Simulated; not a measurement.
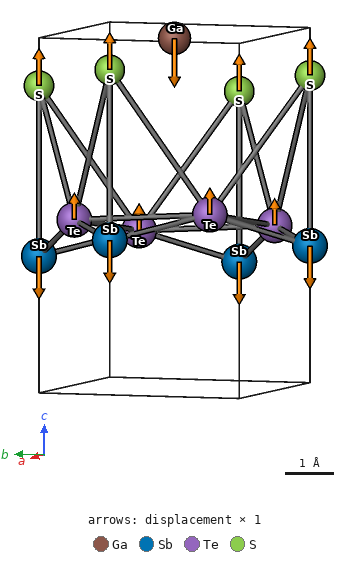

This is a relaxation of a crystal of GaSbTe2S (a generated structure, set up in P4mm) (coarse preliminary run). The starting structure is drawn; orange arrows show the displacements (the part carried along by the change of the cell is left out), at their true length.

Style: ball-and-stick. Shown: the cell of the calculation, from a free direction.

All numbers below come from DFT PBE, scalar-relativistic, plane waves, PAW. Settings: plane-wave cutoff 420 eV; k-point mesh 4 × 4 × 2; occupations gaussian; smearing width 0.1 eV; no spin polarisation; cell and atoms relaxed; force threshold 0.04 eV/Å; at most 70 steps.

What happened in the run?

Answer. After 14 accepted moves (16 points after the start) the energy has fallen by 1940 meV per atom. Largest force component: 9.4 eV/Å at the start, 0.0045 eV/Å at the end. The pressure goes from 29.50 to −0.02 GPa. The line search rejected the trial step at point 14 of the run. At 1 point the geometry stayed and the basis and grid were re-selected for the new cell (energy shift of 0.5 meV per atom at most each time). The Ga atom moves most relative to the cell: 1.06 Å along −c. Largest moves by element: Ga 1.06 Å, Sb 0.94 Å, S 0.81 Å, Te 0.59 Å. Cell: a = b 4.499 → 4.675 Å (+3.9 %), c 7.545 → 7.904 Å (+4.8 %). Volume +13.1 %. Some distances before and after: S–Sb 3.620 → 5.545 Å, S–Sb 3.925 → 2.359 Å, Ga–Te 4.515 → 3.383 Å, Sb–Te 2.329 → 3.184 Å. Bond angles that change, for instance: Sb–Te–Sb 150.0° → 94.5°, Te–Sb–Te 150.0° → 94.5°, Te–Sb–Te 86.2° → 62.5°. The space group stays P4mm (No. 99).

Limits of the set-up: the k-point mesh is coarse for a cell with partly filled bands.

Time and hardware: the PBE cell relaxation behind this (5 atoms in its input) took 60 s on one thread of Intel Xeon 6975P-C (Granite Rapids), with a peak memory of 0.5 GiB. Command: `dft run input.yaml --threads 1 --pin off --max-ram 2560MiB --backend cpu --events-out ev --progress --plain --runs-dir out`. The host was shared, so the time is rough. The program was a development build.
